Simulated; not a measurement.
**Single-point calculation of SrI₂**

SrI₂ (P1, 3 atoms in the cell), computed with DFT, PBE, PAW, plane waves, scalar-relativistic, no spin polarisation.

The structure is a cell in which some sites were substituted by a generator. It belongs to a series of runs on one base structure; here: beta lowered to 0.75. Figures and captions count atoms from 1; the log counts them from 0 in places.

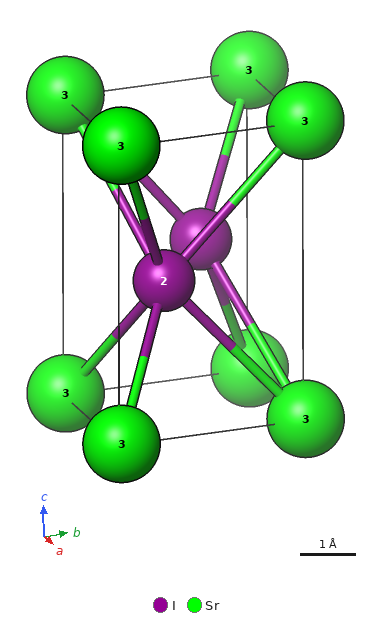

**Figure 1.** The structure (ball-and-stick view of the cell of the calculation, seen slightly off an axis; atoms are numbered from 1 in the order of the input). Near neighbours in the crystal (not all of them lie inside the picture): I has 3 I at 2.54 to 2.92 Å and 6 Sr at 3.68 to 4.17 Å; Sr has 12 I at 3.68 to 4.17 Å.

**Input**
```yaml
crystal:
  lattice:
    - [4.807759, -0.048805, -0.011812]
    - [-2.446146, 4.052587, -0.094606]
    - [-0.013493, -0.132586, 5.610204]
  atoms:
    - { symbol: I, position: [0.329797, 0.649065, 0.523795] }
    - { symbol: I, position: [0.710555, 0.332871, 0.475954] }
    - { symbol: Sr, position: [0.018829, 0.007948, 0.00801] }
hamiltonian:
  xc: pbe
  pseudopotentials: { kind: paw }
basis:
  ecutwfc: 420
kpoints:
  mp_grid: { grid: [5, 5, 4] }
scf:
  occupations: { method: fermi_dirac, width: 0.1 }
  lower_state_search: "off"
  algorithm: density_mixing
  max_iter: 100
  mixing: { algorithm: anderson, ndim: 8, beta: 0.75 }
output:
  forces: true
  stress: true
```

Machine: 2 threads of Arm Neoverse V1, 24 GiB of memory available, shared host.

Run as:
```bash
dft run input.yaml --threads 2 --pin off --max-ram 5120MiB --backend cpu --events-out ev --progress --plain --runs-dir out
```

**Output**
```
Engine: dft, aarch64-unknown-linux-gnu
Pseudopotentials: kind: paw
Pseudopotential: I, paw, valence charge 17, recommended cutoff 420 eV (normal), I.paw
Pseudopotential: Sr, paw, valence charge 10, recommended cutoff 420 eV (normal), Sr.paw
Functional definition: PBE
  parameter kappa = 0.804
  parameter beta = 0.06672455060314922
  exchange = pbe_x(kappa = kappa, mu = beta*pi^2/3)
  correlation = pbe_c(beta = beta)
Crystal: 3 atoms, lattice volume = 108.574 Å³
Basis set: ecut = 420 eV, 2117 PW (Γ), exchange–correlation on 72×64×80 points (8 copies of the dense FFT grid, shifted against one another)
Bands: 26, of which v1, the nominal top of the filled ones, is band 22 counted from 1 (21 counted from 0)
Symmetry: 1 space group operations
Space group: P1 (ITA 1), of the structure as read, at distance tolerance 4.8e-5 Å
k-points: 51 of 100 (time reversal used)
Non-local potential: I, projectors of the file, l = 0: 2, l = 1: 2, l = 2: 2, l = 3: 2
Non-local potential: Sr, projectors of the file, l = 0: 3, l = 1: 2, l = 2: 2
PAW form: soft (Blöchl's): semilocal exchange-correlation on the pseudo side does not see the compensation charge
PAW one-centre angular grid: I, 590 points (default); XC on 64 Gauss nodes
PAW one-centre angular grid: Sr, 110 points (default); XC on 64 Gauss nodes
Initial density: superposition of atomic densities (neutral atoms: chi_scale 0, normalization atom), corrected by the library's trained network
Initial wavefunctions: pseudopotential atomic-orbital guess
Functional: x = pbe(κ = 0.804, μ = 0.2195149727645171), c = pbe(β = 0.06672455060314922)
SCF iter   1: F=—  HF=-18567.958745 eV  |F-HF|=—  |Δ(HF+E_count)|=         —  Δρ=2.28e-3  dr2=7.47e-3  ethr=1.77e-3  ⟨swp⟩=8.5  Hψ=7321  notcnv=0
preconditioner: auto → Kerker (q_TF=auto, 2.347 Å⁻¹)  [metal: Δε(μ)=0.014 eV  Ē_g=5.848 eV  σ=0.100 eV  W_gap=0.04  n_scr=22 (ndim 8)  ℏωp=12.5 eV  f_vac=0.000  D(μ)=2.09/eV (n_scr^D=10)]
SCF iter   2: F=—  HF=-18567.959077 eV  |F-HF|=—  |Δ(HF+E_count)|=   3.32e-4  Δρ=1.11e-3  dr2=2.53e-3  ethr=1.70e-5  ⟨swp⟩=2.8  Hψ=3155  notcnv=0  κ⁻¹=1.0e0(r=1)
SCF iter   3: F=—  HF=-18567.959207 eV  |F-HF|=—  |Δ(HF+E_count)|=   1.31e-4  Δρ=3.59e-4  dr2=2.06e-4  ethr=5.75e-6  ⟨swp⟩=2.2  Hψ=1921  notcnv=0  κ⁻¹=2.1e-2(r=2)
SCF iter   4: F=—  HF=-18567.959168 eV  |F-HF|=—  |Δ(HF+E_count)|=   3.93e-5  Δρ=1.81e-4  dr2=6.04e-5  ethr=4.69e-7  ⟨swp⟩=2.0  Hψ=2445  notcnv=0  κ⁻¹=5.4e-3(r=3)
SCF iter   5: F=—  HF=-18567.959184 eV  |F-HF|=—  |Δ(HF+E_count)|=   1.57e-5  Δρ=4.81e-5  dr2=4.03e-6  ethr=1.37e-7  ⟨swp⟩=2.1  Hψ=1660  notcnv=0  κ⁻¹=1.0e-4(r=4)
SCF iter   6: F=—  HF=-18567.959185 eV  |F-HF|=—  |Δ(HF+E_count)|=   1.13e-6  Δρ=1.93e-5  dr2=6.77e-7  ethr=9.16e-9  ⟨swp⟩=2.1  Hψ=1938  notcnv=0  κ⁻¹=1.8e-5(r=5)
SCF iter   7: F=-18567.959185 eV  HF=-18567.959185 eV  |F-HF|=1.40e-8  |Δ(HF+E_count)|=   1.18e-7  Δρ=6.13e-6  dr2=6.39e-8  ethr=2.27e-10  ⟨swp⟩=4.4  Hψ=5676  notcnv=0
SCF 1 converged in 7 iterations: F = -18567.959185 eV  dr2 = 6.39e-8
  greatest PAW one-centre occupation: 0.999 electrons in one spin orbital (limit 2), on the I atom at site 1 (counted from 0), in its partial waves of l = 2
SCF converged after 7 iterations
Stability not checked: this state was not tested for a lower state beside it, because the mixer in use, unlike msr1, does not test its closes by its own steps (another_mixer; see scf.mixing.algorithm and scf.lower_state_search)
Free energy (F): -18567.959185 eV
Harris-Foulkes:  -18567.959185 eV  (|F-HF|=1.40e-8)
Internal energy: -18567.891261 eV  (E = F + TS)
E sigma→0 (E₀):  -18567.925223 eV
Entropy (-TS):   -0.067924 eV (-22.641 meV/atom)
Fermi energy:    9.613752 eV
--- Per-component energies (eV) ---
  E_band       = -815.506878
  E_kinetic    = 631.833299
  E_local      = -5177.113959  (includes V_loc(G=0)·N_el)
  E_nonlocal   = 18.381787
  E_hartree    = 2500.909108
  E_xc         = -433.629658
  E_vxc        = -424.723150  (∫ρ·V_xc dr)
  E_paw        = -12322.867213  (= ΣΔE_a)
  E_vpaw       = -865.711823  (= ΣTr[D̂ρ^β])
  E_aug_tail   = -0.000013  (compensation charges beyond the density's cutoff)
  E_ewald      = -3785.404611
  E_smearing   = -0.067924  (= −TS)
  E_closure    = 0.000000  (closes the sum)
  Σ components = -18567.959185   (vs F -18567.959185, Δ=0.00e0)
--- Forces (eV/Å), atoms counted from 1 ---
  atom   1  I      3.08098547     0.58932645     0.96600225
  atom   2  I     -3.07304862    -0.59332676    -0.98693068
  atom   3  Sr    -0.00795001     0.00401250     0.02099789
  max |Σ_I F_I| component: 6.95e-5 eV/Å
--- Stress (GPa, compression-positive) ---
       28.211814       8.361333       1.142300
        8.361331      22.906990      -0.367226
        1.142301      -0.367227      -2.747824
  P = ⅓ Tr σ = 16.1237 GPa (161.237 kbar)
```

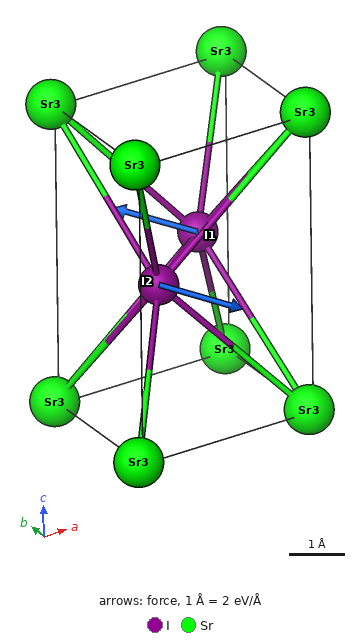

**Figure 2.** Forces on the atoms as blue arrows (ball-and-stick view of the cell of the calculation, set on other vectors, seen slightly off an axis; atoms are numbered from 1 in the order of the input); the smallest are left out. The largest act on I1, I2 (3.28 eV/Å). The geometry is not a stationary point of this energy.

**Results in brief**

```csv
quantity,value
outcome,converged
space group (tolerance 0.01 Å),P1 (1)
electrons treated,44
free energy,−18567.9592 eV
Fermi energy,9.614 eV
pressure,16.12 GPa
largest force (length of the vector),3.282 eV/Å
wall time,6.8 s (CPU time 13 s)
peak memory,0.38 GiB
```
